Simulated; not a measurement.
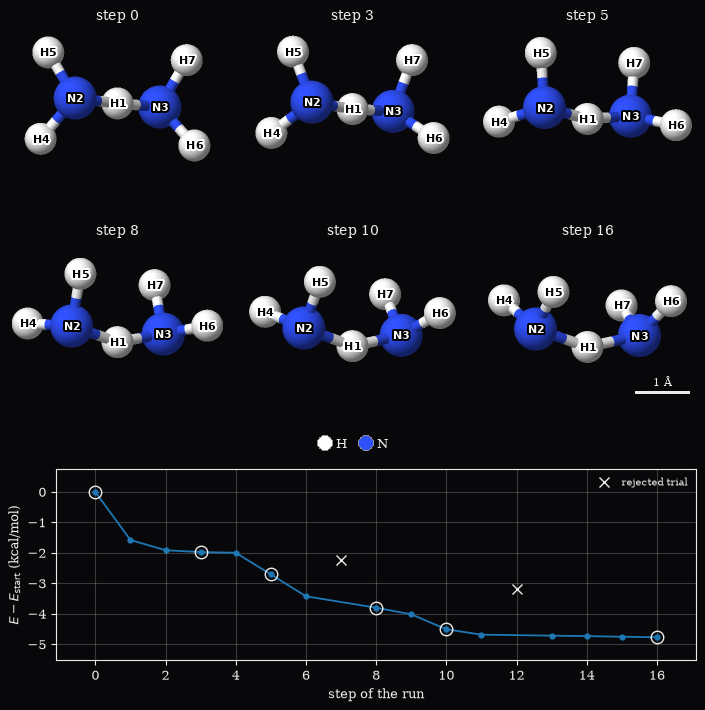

Frames of a constrained relaxation of N₂H₅ (multiplicity 2), marked on the history of the run. A ball-and-stick model, seen at a tilt.

The reaction that was planned forms H1–N3 and breaks H1–N2 (atoms numbered from 1 in input order).

Computed with an electronic-structure code, UKS PBE0-D4/def2-SVP.

Input
```yaml
crystal:
  periodic: [false, false, false]
  atoms:
    - {symbol: H, position_ang: [-0.044400, 0.022600, -0.002900]}
    - {symbol: N, position_ang: [0.218600, 0.366300, -1.141800]}
    - {symbol: N, position_ang: [-0.279300, -0.335700, 1.138000]}
    - {symbol: H, position_ang: [-0.657000, 0.230300, -1.639700]}
    - {symbol: H, position_ang: [0.857600, -0.349600, -1.476800]}
    - {symbol: H, position_ang: [-0.733500, 0.473400, 1.552900]}
    - {symbol: H, position_ang: [0.637900, -0.407300, 1.570400]}
basis:
  gaussian: {orbitals: def2-SVP}
magnetization: {spin_polarized: true, initial_magnetization: 1}
hamiltonian: {xc: pbe0, dispersion: d4}
relax: {f_tol: 0.04, max_steps: 150, escape_saddle: false, constraints: [{distance: [0, 2]}, {distance: [0, 1]}]}
```

Command:
```bash
dft run in.yaml --threads 2 --pin off --events-out ev --progress --plain --max-ram 4352MiB
```

> What happens along the run?

The largest moves after the best rigid fit, 1.23 Å, are those of H4 and H6. Largest moves by element: H 1.23 Å, N 0.41 Å. Among the contacts that change: N2–H4 1.016 → 1.026 Å. Among the angles between lasting bonds that change: N2–H1–N3 178.5° → 153.8°, H6–N3–H7 106.6° → 103.8°, H1–N3–H6 103.5° → 106.1°. Over 14 accepted moves (16 points after the start) the energy falls by 4.76 kcal/mol. The largest force component left free by the constraints goes from 1 to 0.023 eV/Å. The line search rejected the trial steps at points 7, 12 of the run, counted from 0. The forces were under the threshold at step 11 (counted from 0), but the run went on from there. Cost: 14 s on 2 threads of Arm Neoverse V2, on a shared host. From step 0 to 3: H atoms move most (0.22 Å), energy −1.97 kcal/mol. From step 3 to 5: H atoms move most (0.31 Å), energy −0.73 kcal/mol. From step 5 to 8: H atoms move most (0.29 Å), energy −1.09 kcal/mol. From step 8 to 10: H atoms move most (0.25 Å), energy −0.71 kcal/mol. From step 10 to 16: H atoms move most (0.24 Å), energy −0.26 kcal/mol.
